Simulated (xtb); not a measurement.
# A workflow on C3H2FP (SMILES C#C/P=C/F)

We compute a geometry optimisation (GFN2-xTB), then vibrational wavenumbers of C3H2FP. 

The results are computed with xtb 6.7.1.

5 further runs of the same task are left out: 5 set aside as unsound or not needed.

## 1. The structure to begin with

The species is C3H2FP (7 atoms), meant as a singlet with charge 0. SMILES: `C#C/P=C/F`. The coordinates come from a GFN2-xTB relaxation. The run starts from this shape.

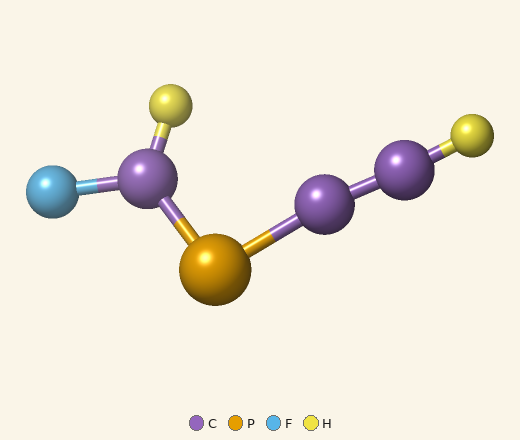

Viewed from a chosen angle; carbon purple, phosphorus amber, fluorine blue, hydrogen yellow.

## 2. A geometry optimisation at GFN2-xTB (GBSA dmf) (run 1)

struc.tmol

```
$coord
     -1.044716190738     -1.438667395939      3.562511690145  c
     -0.994260503211     -0.055614639848      1.758314569919  c
     -1.256365516696      2.196712133571     -0.670361445450  p
      0.882747764596      0.882464305678     -2.605119743625  c
      1.424947984274      1.945662017915     -4.846089263035  f
     -0.989725160512     -2.714875036944      5.084119165693  h
      1.977371622286     -0.815681384433     -2.283374973647  h
$end
```

Run with:

```
$ xtb struc.tmol --gbsa dmf -o tight --gfn 2 > struc.out
```

The program printed:

```text
* xtb version 6.7.1
[...]
      * Solvation model:               GBSA
        Solvent                        dmf
[...]
        Solvent mass                       7.3100E+01 g/mol
[...]
          :  # basis functions                  28          :
[...]
          :  # electrons                        26          :
[...]
          :  Hamiltonian                  GFN2-xTB          :
[...]
          :  net charge                          0          :
          :  unpaired electrons                  0          :
[...]
   *** convergence criteria satisfied after 11 iterations ***
[...]
   *** GEOMETRY OPTIMIZATION CONVERGED AFTER 8 ITERATIONS ***
[...]
   *** convergence criteria satisfied after 3 iterations ***
[...]
         ::                     SUMMARY                     ::
         :::::::::::::::::::::::::::::::::::::::::::::::::::::
         :: total energy             -14.575289229507 Eh    ::
         :: total w/o Gsasa/hb       -14.567731186586 Eh    ::
         :: gradient norm              0.000285146900 Eh/a0 ::
         :: HOMO-LUMO gap              2.844019276083 eV    ::
         ::.................................................::
         :: SCC energy               -14.783102882368 Eh    ::
         :: -> isotropic ES            0.014512835010 Eh    ::
         :: -> anisotropic ES         -0.004270461130 Eh    ::
         :: -> anisotropic XC          0.007548372858 Eh    ::
         :: -> dispersion             -0.004124913966 Eh    ::
         :: -> Gsolv                  -0.009607685093 Eh    ::
         ::    -> Gelec               -0.002049642172 Eh    ::
         ::    -> Gsasa               -0.010155412917 Eh    ::
         ::    -> Ghb                 -0.000759699095 Eh    ::
         ::    -> Gshift               0.003357069090 Eh    ::
[...]
        13        2.0000           -0.3925347             -10.6814 (HOMO)
        14                         -0.2880189              -7.8374 (LUMO)
[...]
     #   Z          covCN         q      C6AA      α(0)
     1   6 c        1.925    -0.091    33.591     9.360
     2   6 c        1.910    -0.044    32.285     9.176
     3  15 p        1.930     0.117   173.672    24.896
     4   6 c        2.639     0.071    26.390     8.404
     5   9 f        0.840    -0.240    11.653     4.033
     6   1 h        0.928     0.114     1.666     2.018
     7   1 h        0.926     0.073     2.057     2.243
[...]
     #   Z sym  total        # sym  WBO       # sym  WBO       # sym  WBO
 ---------------------------------------------------------------------------
     1   6 c    3.967 --     2 c    2.840     6 h    0.960
     2   6 c    3.967 --     1 c    2.840     3 p    1.093
     3  15 p    3.123 --     4 c    1.819     2 c    1.093
     4   6 c    3.840 --     3 p    1.819     5 f    0.969     7 h    0.955
     5   9 f    1.102 --     4 c    0.969
     6   1 h    0.987 --     1 c    0.960
     7   1 h    0.995 --     4 c    0.955
 ---------------------------------------------------------------------------
[...]
molecular dipole:
                 x           y           z       tot (Debye)
 q only:       -0.255      -0.384       0.912
   full:       -0.034      -0.643       0.872       2.756
molecular quadrupole (traceless):
[...]
          | TOTAL ENERGY              -14.575289229507 Eh   |
          | GRADIENT NORM               0.000285146900 Eh/α |
          | HOMO-LUMO GAP               2.844019276083 eV   |
           -------------------------------------------------
[...]
```

Standard error:

```text
normal termination of xtb
```

Run time: 0.054 s. Hardware: 1 thread of Intel Xeon Platinum 8488C (Sapphire Rapids), shared host.

The path in brief:

```tsv
step	energy from the first frame kept (eV)
0	0.0000
1	-0.0010
2	-0.0014
3	-0.0016
4	-0.0016
5	-0.0017
6	-0.0017
7	-0.0017
```

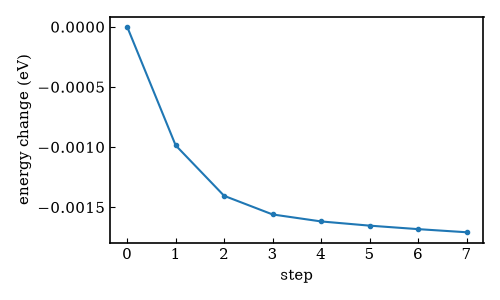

Energy along the run.

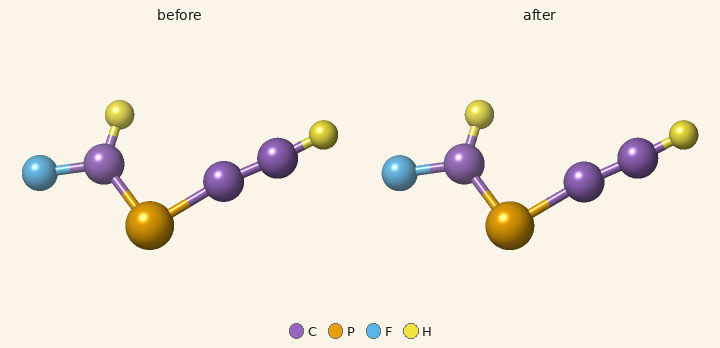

Before and after, at one scale.

After the run. Bond lengths: C1–C2 1.204 Å, C2–P3 1.759 Å, P3–C4 1.677 Å, C4–F5 1.353 Å, C1–H6 1.052 Å, C4–H7 1.081 Å. Angles: C1–C2–P3 172.9°, C2–P3–C4 96.6°, P3–C4–F5 120.3°, C2–C1–H6 176.8°, P3–C4–H7 128.2°, F5–C4–H7 111.6°.

## 3. Vibrational wavenumbers at GFN2-xTB (GBSA dmf) (run 2)

struc.tmol

```
$coord
     -1.040350923390     -1.440613813847      3.565837608124  c
     -1.018203333210     -0.056408324820      1.760676727575  c
     -1.265965325409      2.188019393398     -0.678033733516  p
      0.889853134825      0.880139942544     -2.597012818551  c
      1.426044025426      1.953939018341     -4.853969420975  f
     -0.986266961703     -2.714213632800      5.090393056427  h
      1.994889383461     -0.810881480077     -2.287872521823  h
$end
```

Run with:

```
$ xtb struc.tmol --hess --gbsa dmf --gfn 2 --chrg 0 --uhf 0 --parallel 1 > struc.out 2> xtb.err
```

The program printed (excerpt; [...] marks lines left out):

```text
* xtb version 6.7.1
[...]
      * Solvation model:               GBSA
        Solvent                        dmf
[...]
        Solvent mass                       7.3100E+01 g/mol
[...]
          :  # basis functions                  28          :
[...]
          :  # electrons                        26          :
[...]
          :  Hamiltonian                  GFN2-xTB          :
[...]
          :  net charge                          0          :
          :  unpaired electrons                  0          :
[...]
   *** convergence criteria satisfied after 11 iterations ***
[...]
         ::                     SUMMARY                     ::
         :::::::::::::::::::::::::::::::::::::::::::::::::::::
         :: total energy             -14.575289227002 Eh    ::
         :: total w/o Gsasa/hb       -14.567731211855 Eh    ::
         :: gradient norm              0.000287600727 Eh/a0 ::
         :: HOMO-LUMO gap              2.844001855170 eV    ::
         ::.................................................::
         :: SCC energy               -14.783101918087 Eh    ::
         :: -> isotropic ES            0.014512642154 Eh    ::
         :: -> anisotropic ES         -0.004270343109 Eh    ::
         :: -> anisotropic XC          0.007548320176 Eh    ::
         :: -> dispersion             -0.004124910379 Eh    ::
         :: -> Gsolv                  -0.009607564746 Eh    ::
         ::    -> Gelec               -0.002049549599 Eh    ::
         ::    -> Gsasa               -0.010155424261 Eh    ::
         ::    -> Ghb                 -0.000759659977 Eh    ::
         ::    -> Gshift               0.003357069090 Eh    ::
[...]
        13        2.0000           -0.3925343             -10.6814 (HOMO)
        14                         -0.2880193              -7.8374 (LUMO)
[...]
molecular dipole:
                 x           y           z       tot (Debye)
 q only:       -0.255      -0.384       0.912
   full:       -0.034      -0.643       0.872       2.756
molecular quadrupole (traceless):
[...]
          | TOTAL ENERGY              -14.575289226308 Eh   |
          | TOTAL ENTHALPY            -14.532241734560 Eh   |
          | TOTAL FREE ENERGY         -14.568395942032 Eh   |
          | GRADIENT NORM               0.000288267071 Eh/α |
[...]
```

Standard error:

```text
normal termination of xtb
```

It took 0.15 s on 1 thread of Intel Xeon Platinum 8488C (Sapphire Rapids), shared host.

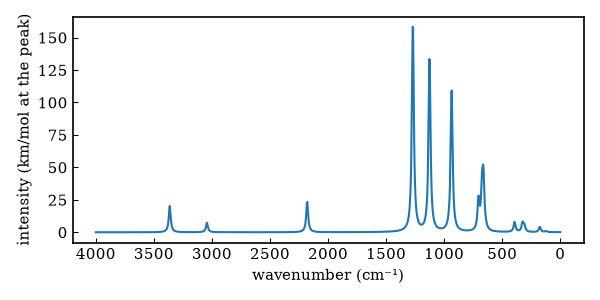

Harmonic infrared spectrum, unscaled, lines broadened by 10 cm⁻¹.

## 4. Summary of results

```
                                       quantity          value
       run 1, GFN2-xTB: total energy at the end   -14.57529 Eh
                 run 1, GFN2-xTB: dipole moment         2.76 D
                   run 1, GFN2-xTB: HOMO energy      -10.68 eV
                   run 1, GFN2-xTB: LUMO energy       -7.84 eV
                 run 1, GFN2-xTB: HOMO–LUMO gap        2.84 eV
             run 1, GFN2-xTB: dispersion energy  -10.83 kJ/mol
    run 1, GFN2-xTB: solvent term in the energy   -25.2 kJ/mol
run 1, GFN2-xTB: mean polarisability (D4 model)     60.1 bohr³
    run 2, GFN2-xTB: lowest harmonic wavenumber       122 cm⁻¹
   run 2, GFN2-xTB: highest harmonic wavenumber      3363 cm⁻¹
             run 2, GFN2-xTB: zero-point energy    95.3 kJ/mol
```

The optimisation (run 1, GFN2-xTB) took 8 steps and changed the energy by -0.002 eV. All 15 modes (run 2, GFN2-xTB) are real, so the shape is a minimum at this level.
